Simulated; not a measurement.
**Σ5 (310) boundary in bcc Mo with Si (substitutional): structure and resistance**

Aim: the relaxed structure and the specific resistance of the Σ5 (310) boundary in bcc Mo with Si (substitutional).

Program: an electronic-structure code. Level of theory: plane-wave DFT, PBE, PAW files; relaxation of a bicrystal slab with its lowest layers held; PAW set soft_1, in the first sound run; inputs show where later runs differ. Results are calculated unless marked as measured.

**1. Set-up**

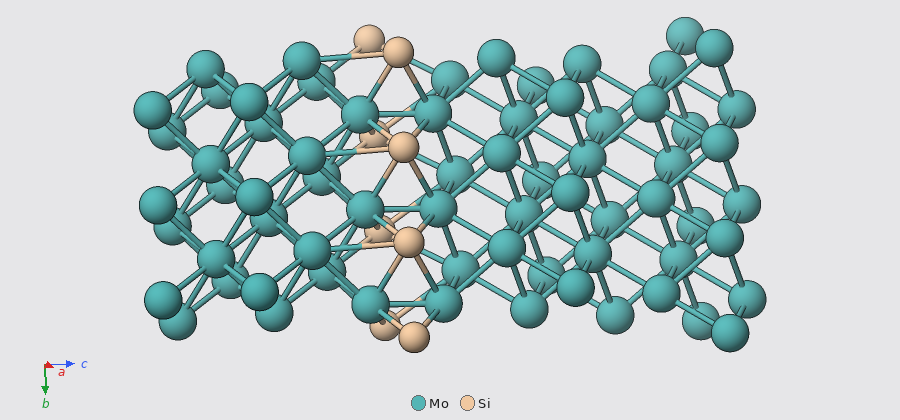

The starting structure, seen from the side, with the c axis across the page (molybdenum teal, silicon light orange). 1×3×1 cells are drawn. Some periodic images of atoms are drawn too.

The cell holds 20 atoms: 19 Mo and 1 Si. Cell: a = 5.219 Å, b = 3.147 Å, c = 30.308 Å, α = 90.0°, β = 90.0°, γ = 72.5°. It derives from Mo. built on the (3 1 0) plane; 1 overlapping atoms removed and the grains opened by 0.4 Å. Vacuum lies along c.

**2. Relaxing the bicrystal**

The boundary is built by mirroring the lower grain in the boundary plane and removing any atoms that overlap; then the Si is put in at the boundary. A thin bicrystal slab is relaxed first, with the lowest layers held and the upper grain free to shift and open.

input.yaml

```yaml
crystal:
  lattice:
    - [5.2187091076, 0.0, 0.0]
    - [0.9488562014, 3.0005467684, 0.0]
    - [0.0, 0.0, 30.3082068143]
  atoms:
    - { symbol: Mo, position: [0.7999999999, 0.6000000001, 0.1649718187] }
    - { symbol: Mo, position: [0.1999999999, 0.9, 0.1978067794] }
    - { symbol: Mo, position: [0.5999999999, 0.2, 0.2306417401] }
    - { symbol: Mo, position: [1.0, 0.5, 0.2634767008] }
    - { symbol: Mo, position: [0.4, 0.8, 0.2963116615] }
    - { symbol: Mo, position: [0.8, 0.1, 0.3291466222] }
    - { symbol: Mo, position: [0.2, 0.4, 0.3619815829] }
    - { symbol: Mo, position: [0.6, 0.7, 0.3948165436] }
    - { symbol: Si, position: [0.0, 0.0, 0.4276515043] }
    - { symbol: Mo, position: [0.6, 0.7, 0.4736842105] }
    - { symbol: Mo, position: [0.2, 0.4, 0.5065191712] }
    - { symbol: Mo, position: [0.8, 0.1, 0.5393541319] }
    - { symbol: Mo, position: [0.4, 0.8, 0.5721890926] }
    - { symbol: Mo, position: [1.0, 0.5, 0.6050240533] }
    - { symbol: Mo, position: [0.5999999999, 0.2, 0.637859014] }
    - { symbol: Mo, position: [0.1999999999, 0.9, 0.6706939747] }
    - { symbol: Mo, position: [0.7999999999, 0.6000000001, 0.7035289354] }
    - { symbol: Mo, position: [0.3999999999, 0.3000000001, 0.7363638961] }
    - { symbol: Mo, position: [0.9999999999, 1.0e-10, 0.7691988568] }
    - { symbol: Mo, position: [0.5999999999, 0.7000000001, 0.8020338175] }
kpoints:
  mp_grid: { grid: [8, 8, 1] }
hamiltonian:
  xc: pbe
  pseudopotentials: { kind: paw, paw: { folder: soft_1 } }
scf:
  occupations: { method: fermi_dirac, width: 0.1 }
relax:
  f_tol: 0.03
  max_steps: 80
  constraints: [{ sites: [0, 1, 2, 3] }]
```

Command:

```sh
$ dft run input.yaml --threads 4 --pin off --max-ram 15360MiB --backend cpu --events-out ev --progress --plain --runs-dir out
```

Numbers of over 12 decimals in the logs are rounded to 6 here.

The log of the run:

```text
Engine: dft, aarch64-unknown-linux-gnu
Pseudopotentials: kind: paw
Pseudopotential: Mo, paw, valence charge 14, recommended cutoff 420 eV (normal), soft_1/Mo.paw
Pseudopotential: Si, paw, valence charge 4, recommended cutoff 420 eV (normal), soft_1/Si.paw
Functional definition: PBE
  parameter kappa = 0.804
  parameter beta = 0.066725
  exchange = pbe_x(kappa = kappa, mu = beta*pi^2/3)
  correlation = pbe_c(beta = beta)
Crystal: 20 atoms, lattice volume = 474.596 Å³
Basis set: ecut = 420 eV, 9333 PW (Γ), exchange–correlation on 72×48×432 points (8 copies of the dense FFT grid, shifted against one another)
Bands: 162, of which v1, the nominal top of the filled ones, is band 135 counted from 1 (134 counted from 0)
Symmetry: 2 space group operations
Space group: Cm (ITA 8), of the structure as read, at distance tolerance 7.8e-5 Å
k-points: 21 of 64 (time reversal used)
Non-local potential: Mo, projectors of the file, l = 0: 3, l = 1: 2, l = 2: 2, l = 3: 1
Non-local potential: Si, projectors of the file, l = 0: 2, l = 1: 2, l = 2: 1
PAW form: soft (Blöchl's): semilocal exchange-correlation on the pseudo side does not see the compensation charge
PAW one-centre angular grid: Mo, 590 points (default); XC on 64 Gauss nodes
PAW one-centre angular grid: Si, 110 points (default); XC on 64 Gauss nodes
Initial density: superposition of atomic densities (neutral atoms: chi_scale 0, normalization atom)
Initial wavefunctions: pseudopotential atomic-orbital guess
Functional: x = pbe(κ = 0.804, μ = 0.219515), c = pbe(β = 0.066725)
SCF iter   1: F=—  HF=-94808.226400 eV  |F-HF|=—  |Δ(HF+E_count)|=         —  Δρ=8.69e-2  dr2=2.20e2  ethr=3.10e-3  ⟨swp⟩=8.5  Hψ=15330  notcnv=0
preconditioner: auto → LDOS  [metal: Δε(μ)=0.022 eV  Ē_g=4.493 eV  σ=0.100 eV  W_gap=0.06  n_scr=116 (ndim 8)  ℏωp=18.5 eV  f_vac=0.274  D(μ)=14.10/eV (n_scr^D=96)  β→1.0]
SCF iter   2: F=—  HF=-94803.430622 eV  |F-HF|=—  |Δ(HF+E_count)|=    4.80e0  Δρ=7.79e-2  dr2=3.32e2  ethr=3.10e-3  ⟨swp⟩=4.4  Hψ=9409  notcnv=0  defer=1
SCF iter   3: F=—  HF=-94793.152538 eV  |F-HF|=—  |Δ(HF+E_count)|=    1.03e1  Δρ=1.37e-2  dr2=5.02e0  ethr=3.10e-3  ⟨swp⟩=4.1  Hψ=8473  notcnv=0
SCF iter   4: F=—  HF=-94792.952474 eV  |F-HF|=—  |Δ(HF+E_count)|=   2.00e-1  Δρ=4.41e-3  dr2=1.31e-1  ethr=1.86e-3  ⟨swp⟩=2.5  Hψ=4766  notcnv=0
SCF iter   5: F=—  HF=-94792.921273 eV  |F-HF|=—  |Δ(HF+E_count)|=   3.12e-2  Δρ=1.56e-3  dr2=7.07e-2  ethr=4.86e-5  ⟨swp⟩=3.5  Hψ=7785  notcnv=0
SCF iter   6: F=—  HF=-94792.920318 eV  |F-HF|=—  |Δ(HF+E_count)|=   9.56e-4  Δρ=6.97e-4  dr2=1.48e-2  ethr=2.62e-5  ⟨swp⟩=2.3  Hψ=4455  notcnv=0
SCF iter   7: F=—  HF=-94792.921064 eV  |F-HF|=—  |Δ(HF+E_count)|=   7.46e-4  Δρ=1.73e-4  dr2=3.69e-4  ethr=5.48e-6  ⟨swp⟩=1.8  Hψ=3761  notcnv=0
SCF iter   8: F=—  HF=-94792.921108 eV  |F-HF|=—  |Δ(HF+E_count)|=   4.42e-5  Δρ=8.09e-5  dr2=2.38e-4  ethr=1.37e-7  ⟨swp⟩=3.1  Hψ=6939  notcnv=0
SCF iter   9: F=-94792.921107 eV  HF=-94792.921110 eV  |F-HF|=3.70e-6  |Δ(HF+E_count)|=   2.30e-6  Δρ=2.61e-5  dr2=1.02e-5  ethr=8.33e-9  ⟨swp⟩=3.9  Hψ=13418  notcnv=0
SCF 1 converged in 9 iterations: F = -94792.921107 eV  dr2 = 1.02e-5
  greatest PAW one-centre occupation: 0.999 electrons in one spin orbital (limit 2), on the Mo atom at site 17 (counted from 0), in its partial waves of l = 0
relax step   1: F+E_penalty+E_count = -94792.92110670 eV  Δ(F+E_penalty+E_count) = +0.000e0 eV  max|allowed force component| = 1.802e0 eV/Å  Δτ_max = 0.0000 Å  (9 SCF iters, dr2 threshold 2.25e-5 eV, accepted)
Initial density: handed on by an earlier stage of this run
Initial wavefunctions: those handed on with the density
iter 1 solved again at ethr=5.25e-4 eV; its pass at ethr=3.10e-3 eV (dr2=1.42e0 eV) is discarded
SCF iter   1: F=—  HF=-94793.384286 eV  |F-HF|=—  |Δ(HF+E_count)|=         —  Δρ=1.09e-2  dr2=1.68e0  ethr=5.25e-4  ⟨swp⟩=1.9  Hψ=10802  notcnv=0
eigensolver tolerance schedule calibrated: the retry pair's looser diagonalisation under-reported the residual by θ = 0.15 (0.20/decade); ethr = c·dr2/N_el runs at the constant in force after the calibration composes with the one it found (an armed cap, an earlier calibration), c = 2.5e-2
preconditioner: auto → LDOS  [metal: Δε(μ)=0.013 eV  Ē_g=3.977 eV  σ=0.100 eV  W_gap=0.03  n_scr=116 (ndim 8)  ℏωp=18.5 eV  f_vac=0.281  D(μ)=16.12/eV (n_scr^D=116)  β→1.0]
SCF iter   2: F=—  HF=-94793.332053 eV  |F-HF|=—  |Δ(HF+E_count)|=   5.22e-2  Δρ=5.06e-3  dr2=3.12e-1  ethr=1.54e-4  ⟨swp⟩=4.8  Hψ=8199  notcnv=0
SCF iter   3: F=—  HF=-94793.298340 eV  |F-HF|=—  |Δ(HF+E_count)|=   3.37e-2  Δρ=1.76e-3  dr2=3.81e-2  ethr=2.86e-5  ⟨swp⟩=3.0  Hψ=6971  notcnv=0
SCF iter   4: F=—  HF=-94793.292230 eV  |F-HF|=—  |Δ(HF+E_count)|=   6.11e-3  Δρ=3.36e-4  dr2=1.33e-3  ethr=3.50e-6  ⟨swp⟩=3.0  Hψ=7073  notcnv=0
SCF iter   5: F=—  HF=-94793.292273 eV  |F-HF|=—  |Δ(HF+E_count)|=   4.21e-5  Δρ=1.10e-4  dr2=1.51e-4  ethr=1.22e-7  ⟨swp⟩=2.9  Hψ=6905  notcnv=0
SCF iter   6: F=-94793.292308 eV  HF=-94793.292310 eV  |F-HF|=1.37e-6  |Δ(HF+E_count)|=   3.71e-5  Δρ=4.58e-5  dr2=1.83e-5  ethr=9.19e-9  ⟨swp⟩=2.4  Hψ=13534  notcnv=0
SCF 2 converged in 6 iterations: F = -94793.292308 eV  dr2 = 1.83e-5
relax step   2: F+E_penalty+E_count = -94793.29230835 eV  Δ(F+E_penalty+E_count) = -3.712e-1 eV  max|allowed force component| = 7.141e-1 eV/Å  Δτ_max = 0.1948 Å  (6 SCF iters, dr2 threshold 1.00e-4 eV, accepted)
SCF iter   1: F=—  HF=-94793.655769 eV  |F-HF|=—  |Δ(HF+E_count)|=         —  Δρ=1.73e-2  dr2=1.17e1  ethr=3.10e-3  ⟨swp⟩=5.4  Hψ=8200  notcnv=0
preconditioner: auto → LDOS  [metal: Δε(μ)=0.008 eV  Ē_g=4.013 eV  σ=0.100 eV  W_gap=0.02  n_scr=116 (ndim 8)  ℏωp=18.5 eV  f_vac=0.286  D(μ)=15.92/eV (n_scr^D=116)  β→1.0]
SCF iter   2: F=—  HF=-94793.452533 eV  |F-HF|=—  |Δ(HF+E_count)|=   2.03e-1  Δρ=5.45e-3  dr2=1.98e-1  ethr=3.10e-3  ⟨swp⟩=2.0  Hψ=4270  notcnv=0
SCF iter   3: F=—  HF=-94793.416221 eV  |F-HF|=—  |Δ(HF+E_count)|=   3.63e-2  Δρ=2.99e-3  dr2=8.59e-2  ethr=7.35e-5  ⟨swp⟩=3.2  Hψ=7211  notcnv=0
SCF iter   4: F=—  HF=-94793.398903 eV  |F-HF|=—  |Δ(HF+E_count)|=   1.73e-2  Δρ=4.92e-4  dr2=3.13e-3  ethr=3.18e-5  ⟨swp⟩=2.0  Hψ=6220  notcnv=0
SCF iter   5: F=—  HF=-94793.399148 eV  |F-HF|=—  |Δ(HF+E_count)|=   2.45e-4  Δρ=1.75e-4  dr2=3.66e-4  ethr=1.16e-6  ⟨swp⟩=3.0  Hψ=6577  notcnv=0
SCF iter   6: F=-94793.399184 eV  HF=-94793.399191 eV  |F-HF|=6.71e-6  |Δ(HF+E_count)|=   4.29e-5  Δρ=5.23e-5  dr2=2.53e-5  ethr=1.18e-8  ⟨swp⟩=3.8  Hψ=13921  notcnv=0
SCF 3 converged in 6 iterations: F = -94793.399184 eV  dr2 = 2.53e-5
  greatest PAW one-centre occupation: 0.999 electrons in one spin orbital (limit 2), on the Mo atom at site 2 (counted from 0), in its partial waves of l = 0
relax step   3: F+E_penalty+E_count = -94793.39918393 eV  Δ(F+E_penalty+E_count) = -1.069e-1 eV  max|allowed force component| = 1.985e-1 eV/Å  Δτ_max = 0.1944 Å  (6 SCF iters, dr2 threshold 3.19e-5 eV, accepted)
[... from here on, the SCF cycles and remarks between the steps are left out ...]
relax step   4: F+E_penalty+E_count = -94793.42062080 eV  Δ(F+E_penalty+E_count) = -2.144e-2 eV  max|allowed force component| = 2.519e-1 eV/Å  Δτ_max = 0.1481 Å  (8 SCF iters, dr2 threshold 3.05e-6 eV, accepted)
relax step   5: F+E_penalty+E_count = -94793.42109873 eV  Δ(F+E_penalty+E_count) = -4.779e-4 eV  max|allowed force component| = 3.436e-1 eV/Å  Δτ_max = 0.2000 Å  (7 SCF iters, dr2 threshold 4.91e-6 eV, accepted)
relax step   6: F+E_penalty+E_count = -94793.44139804 eV  Δ(F+E_penalty+E_count) = -2.030e-2 eV  max|allowed force component| = 4.839e-2 eV/Å  Δτ_max = 0.0676 Å  (5 SCF iters, dr2 threshold 1.00e-4 eV, accepted)
relax step   7: F+E_penalty+E_count = -94793.44142516 eV  Δ(F+E_penalty+E_count) = -2.712e-5 eV  max|allowed force component| = 4.818e-2 eV/Å  Δτ_max = 0.0000 Å  (5 SCF iters, accepted)
relax step   8: F+E_penalty+E_count = -94793.44499339 eV  Δ(F+E_penalty+E_count) = -3.568e-3 eV  max|allowed force component| = 1.941e-2 eV/Å  Δτ_max = 0.0563 Å  (8 SCF iters, accepted)
relax step   9: F+E_penalty+E_count = -94793.45421394 eV  Δ(F+E_penalty+E_count) = -9.221e-3 eV  max|allowed force component| = 7.963e-2 eV/Å  Δτ_max = 0.1973 Å  (10 SCF iters, accepted)
relax step  10: F+E_penalty+E_count = -94793.46745109 eV  Δ(F+E_penalty+E_count) = -1.324e-2 eV  max|allowed force component| = 2.174e-1 eV/Å  Δτ_max = 0.1956 Å  (8 SCF iters, dr2 threshold 1.03e-6 eV, accepted)
relax step  11: F+E_penalty+E_count = -94793.48711591 eV  Δ(F+E_penalty+E_count) = -1.966e-2 eV  max|allowed force component| = 3.844e-1 eV/Å  Δτ_max = 0.1948 Å  (6 SCF iters, dr2 threshold 4.73e-5 eV, accepted)
relax step  12: F+E_penalty+E_count = -94793.52163710 eV  Δ(F+E_penalty+E_count) = -3.452e-2 eV  max|allowed force component| = 5.451e-1 eV/Å  Δτ_max = 0.1930 Å  (6 SCF iters, dr2 threshold 1.00e-4 eV, accepted)
relax step  13: F+E_penalty+E_count = -94793.54866645 eV  Δ(F+E_penalty+E_count) = -2.703e-2 eV  max|allowed force component| = 4.694e-1 eV/Å  Δτ_max = 0.1928 Å  (6 SCF iters, dr2 threshold 1.00e-4 eV, accepted)
relax step  14: F+E_penalty+E_count = -94793.56410154 eV  Δ(F+E_penalty+E_count) = -1.544e-2 eV  max|allowed force component| = 2.420e-1 eV/Å  Δτ_max = 0.0635 Å  (5 SCF iters, dr2 threshold 1.00e-4 eV, accepted)
relax step  15: F+E_penalty+E_count = -94793.57168179 eV  Δ(F+E_penalty+E_count) = -7.580e-3 eV  max|allowed force component| = 2.483e-1 eV/Å  Δτ_max = 0.0571 Å  (6 SCF iters, dr2 threshold 1.56e-5 eV, accepted)
relax step  16: F+E_penalty+E_count = -94793.57734800 eV  Δ(F+E_penalty+E_count) = -5.666e-3 eV  max|allowed force component| = 7.733e-2 eV/Å  Δτ_max = 0.0395 Å  (5 SCF iters, dr2 threshold 1.64e-5 eV, accepted)
relax step  17: F+E_penalty+E_count = -94793.57805538 eV  Δ(F+E_penalty+E_count) = -7.074e-4 eV  max|allowed force component| = 4.449e-2 eV/Å  Δτ_max = 0.0088 Å  (6 SCF iters, accepted)
SCF iter   1: F=—  HF=-94793.577886 eV  |F-HF|=—  |Δ(HF+E_count)|=         —  Δρ=8.27e-4  dr2=1.02e-2  ethr=2.34e-5  ⟨swp⟩=2.3  Hψ=5665  notcnv=0
preconditioner: auto → LDOS  [metal: Δε(μ)=0.012 eV  Ē_g=4.015 eV  σ=0.100 eV  W_gap=0.03  n_scr=116 (ndim 8)  ℏωp=18.5 eV  f_vac=0.291  D(μ)=16.20/eV (n_scr^D=116)  β→1.0]
SCF iter   2: F=—  HF=-94793.577553 eV  |F-HF|=—  |Δ(HF+E_count)|=   3.33e-4  Δρ=2.91e-4  dr2=8.84e-4  ethr=3.78e-6  ⟨swp⟩=1.4  Hψ=3968  notcnv=0
SCF iter   3: F=—  HF=-94793.577456 eV  |F-HF|=—  |Δ(HF+E_count)|=   9.72e-5  Δρ=1.60e-4  dr2=2.32e-4  ethr=3.27e-7  ⟨swp⟩=2.3  Hψ=6014  notcnv=0
SCF iter   4: F=—  HF=-94793.577404 eV  |F-HF|=—  |Δ(HF+E_count)|=   5.17e-5  Δρ=5.01e-5  dr2=1.55e-5  ethr=8.60e-8  ⟨swp⟩=2.5  Hψ=5904  notcnv=0
SCF iter   5: F=—  HF=-94793.578167 eV  |F-HF|=—  |Δ(HF+E_count)|=   7.63e-4  Δρ=1.24e-5  dr2=1.12e-6  ethr=5.72e-9  ⟨swp⟩=2.0  Hψ=5925  notcnv=0
SCF iter   6: F=-94793.578167 eV  HF=-94793.578167 eV  |F-HF|=2.23e-8  |Δ(HF+E_count)|=   8.10e-8  Δρ=2.78e-6  dr2=6.81e-8  ethr=3.70e-11  ⟨swp⟩=3.9  Hψ=15857  notcnv=0
SCF 18 converged in 6 iterations: F = -94793.578167 eV  dr2 = 6.81e-8
relax step  18: F+E_penalty+E_count = -94793.57816655 eV  Δ(F+E_penalty+E_count) = -1.112e-4 eV  max|allowed force component| = 2.891e-2 eV/Å  Δτ_max = 0.0084 Å  (6 SCF iters, accepted)
SCF converged after 6 iterations
Free energy (F): -94793.578167 eV
Harris-Foulkes:  -94793.578167 eV  (|F-HF|=2.23e-8)
Internal energy: -94793.041936 eV  (E = F + TS)
E sigma→0 (E₀):  -94793.310052 eV
Entropy (-TS):   -0.536230 eV (-26.812 meV/atom)
Fermi energy:    12.197010 eV
--- Per-component energies (eV) ---
  E_band       = -3348.763809
  E_kinetic    = 8056.467556
  E_local      = -246247.980423  (includes V_loc(G=0)·N_el)
  E_nonlocal   = 2848.523688
  E_hartree    = 119624.147587
  E_xc         = -3397.884997
  E_vxc        = -4212.810785  (∫ρ·V_xc dr)
  E_paw        = -61539.079415  (= ΣΔE_a)
  E_vpaw       = -3041.304489  (= ΣTr[D̂ρ^β])
  E_aug_tail   = 0.000966  (compensation charges beyond the density's cutoff)
  E_ewald      = 85862.763102
  E_smearing   = -0.536230  (= −TS)
  E_closure    = 0.000000  (closes the sum)
  Σ components = -94793.578167   (vs F -94793.578167, Δ=0.00e0)
--- Forces (eV/Å), atoms counted from 1 ---
  atom   1  Mo     0.33453423    -0.10578901     1.74932240
  atom   2  Mo    -0.41749432     0.13202330    -0.33533193
  atom   3  Mo     0.04782394    -0.01512326    -0.92491205
  atom   4  Mo     0.02945745    -0.00931526    -0.48437818
  atom   5  Mo    -0.00367415     0.00116187     0.00035107
  atom   6  Mo     0.00868250    -0.00274565     0.00475348
  atom   7  Mo     0.00303898    -0.00096101    -0.00441500
  atom   8  Mo    -0.00639154     0.00202118    -0.00926351
  atom   9  Si     0.00731128    -0.00231203     0.00189580
  atom  10  Mo     0.02207120    -0.00697953    -0.00470955
  atom  11  Mo    -0.02890931     0.00914193     0.00697612
  atom  12  Mo    -0.00078390     0.00024789     0.01012761
  atom  13  Mo     0.00291295    -0.00092115    -0.00533840
  atom  14  Mo     0.00069626    -0.00022018    -0.00436341
  atom  15  Mo    -0.00082010     0.00025934     0.00043134
  atom  16  Mo    -0.00003375     0.00001067     0.00163436
  atom  17  Mo     0.00002753    -0.00000871     0.00139161
  atom  18  Mo     0.00269913    -0.00085354    -0.00207784
  atom  19  Mo    -0.00110188     0.00034845     0.00080691
  atom  20  Mo     0.00016642    -0.00005263    -0.00311583
  max |Σ_I F_I| component: 2.15e-4 eV/Å
--- Relaxed structure (18 steps of the walk, 18 accepted, 0 SCFs on fresh bases) ---
  F+E_penalty+E_count = -94793.57816655 eV   max|allowed force component| = 2.891e-2 eV/Å
  atoms:
    - { symbol: Mo, position: [0.7999999999, 0.600000, 0.1649718187] }
    - { symbol: Mo, position: [0.1999999999, 0.900000, 0.1978067794] }
    - { symbol: Mo, position: [0.5999999999, 0.200000, 0.2306417401] }
    - { symbol: Mo, position: [1.0, 0.5, 0.2634767008] }
    - { symbol: Mo, position: [0.398274, 0.800863, 0.296467] }
    - { symbol: Mo, position: [0.800986, 0.099507, 0.329035] }
    - { symbol: Mo, position: [0.192810, 0.403595, 0.363279] }
    - { symbol: Mo, position: [0.607356, 0.696322, 0.392202] }
    - { symbol: Si, position: [0.171690, -0.085845, 0.435710] }
    - { symbol: Mo, position: [0.826840, 0.586580, 0.465259] }
    - { symbol: Mo, position: [0.421413, 0.289294, 0.495050] }
    - { symbol: Mo, position: [1.034682, -0.017341, 0.529258] }
    - { symbol: Mo, position: [0.629412, 0.685294, 0.561539] }
    - { symbol: Mo, position: [1.232244, 0.383878, 0.594847] }
    - { symbol: Mo, position: [0.833175, 0.083412, 0.627369] }
    - { symbol: Mo, position: [0.436507, 0.781746, 0.660907] }
    - { symbol: Mo, position: [1.035858, 0.482071, 0.693347] }
    - { symbol: Mo, position: [0.632566, 0.183717, 0.727828] }
    - { symbol: Mo, position: [1.224228, -0.112114, 0.760117] }
    - { symbol: Mo, position: [0.849956, 0.575022, 0.786123] }
```

The job ended after 18 min (4 threads of Arm Neoverse V1, shared host; peak memory 2.4 GiB; 69 min of CPU time).

The steps of the relaxation:

```tsv
step	energy less that of the first step (eV)	largest force component (eV/Å)
1	0.0000	1.8024
2	-0.3712	0.7141
3	-0.4781	0.1985
4	-0.4995	0.2519
5	-0.5000	0.3436
6	-0.5203	0.0484
7	-0.5203	0.0482
8	-0.5239	0.0194
9	-0.5331	0.0796
10	-0.5463	0.2174
11	-0.5660	0.3844
12	-0.6005	0.5451
13	-0.6276	0.4694
14	-0.6430	0.2420
15	-0.6506	0.2483
16	-0.6562	0.0773
17	-0.6569	0.0445
18	-0.6571	0.0289
```

The run keeps the 2 symmetry operations that it works with, so distortions that break them were not tested.

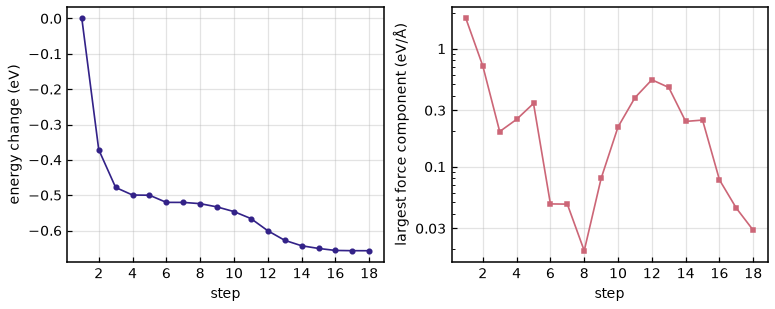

Energy and largest force along the relaxation.

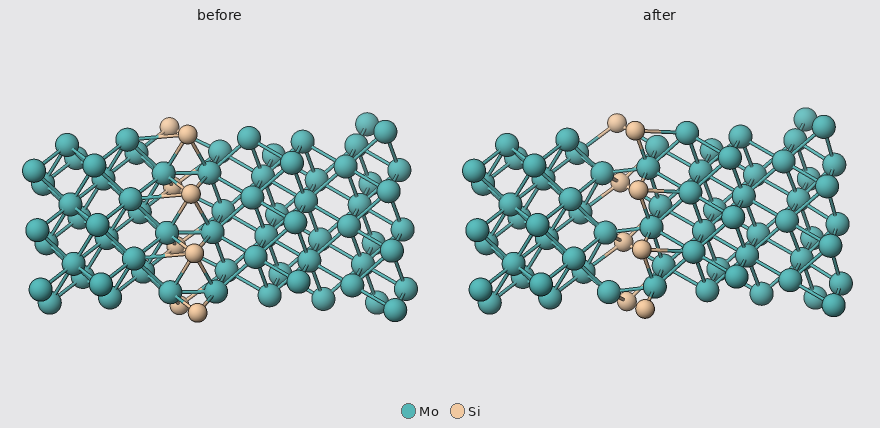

The structure before and after the relaxation, drawn at the same scale.

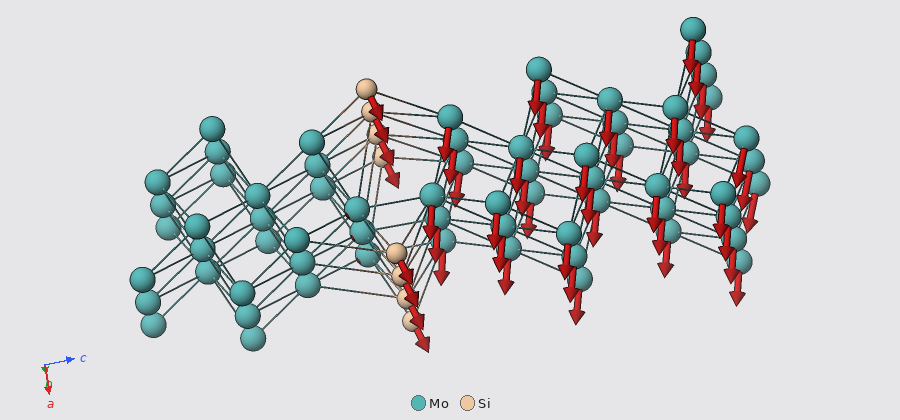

Displacements in the relaxation, scaled; the longest in the cell stands for 1.33 Å. 1×3×1 cells are drawn. Some periodic images of atoms are drawn too.

The atoms that moved most (Å):

```tsv
atom	dx	dy	dz	length
Mo20	1.186	-0.375	-0.482	1.334
Mo16	1.122	-0.355	-0.297	1.214
Mo17	1.119	-0.354	-0.309	1.213
Mo12	1.113	-0.352	-0.306	1.207
Mo15	1.106	-0.350	-0.318	1.203
Mo14	1.102	-0.348	-0.308	1.196
Mo13	1.088	-0.344	-0.323	1.186
Mo18	1.103	-0.349	-0.259	1.186
```

This step gave:

```
free energy             : -94793.5782 eV
energy at zero smearing : -94793.3101 eV
Fermi energy            : 12.20 eV
```

The largest force component on a free atom ends at 0.029 eV/Å, under the tolerance of 0.03, after 18 steps.

(Part 1 of 2 ends here.)

[Logs are printed without paths, hosts, clocks, repeated set-up lines and the standing remarks that a program may print on its own settings, such as how far it seeks lower states.]

[Hosts, paths, dates, database ids (printed as entryN), source tags and the programs' standing remarks are cut or masked in the printed files.]
